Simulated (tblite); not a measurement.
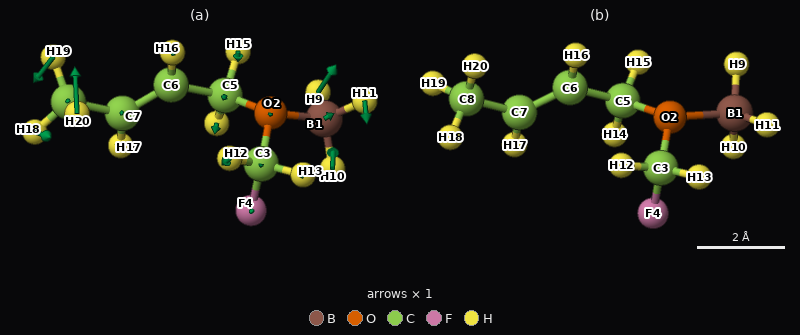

The structure of C5H12BFO before (left) and after (right) a relaxation, at one scale. The green arrows give the displacements, at their true length.

The picture is a ball-and-stick view, seen from a free direction.

The calculation used GFN2-xTB geometry optimisation, gas phase (tblite). 

What changed between the two?

Answer. The largest move after the best rigid fit is that of H20, 1.13 Å. By element the largest moves are H 1.13 Å, B 0.28 Å, C 0.15 Å, F 0.10 Å, O 0.10 Å. Among the contacts that change: B1–O2 1.458 → 1.688 Å, O2–C5 1.390 → 1.441 Å, C3–H13 1.136 → 1.094 Å, B1–H11 1.212 → 1.185 Å. Among the angles between lasting bonds that change: O2–B1–H11 111.1° → 102.7°, H12–C3–H13 104.2° → 112.2°, F4–C3–H12 114.1° → 106.1°. Among other motions, groups turn about C7–C8 by about 60°, B1–O2 by about 40°. Over 168 geometry steps the energy falls by 0.851 eV.

Time and hardware: a run of the GFN2-xTB geometry optimisation behind this (20 atoms in its input) took 1.6 s of wall time on one thread of Intel Xeon, with a peak memory of 0.18 GiB. The host was shared with other jobs, which can slow a run.
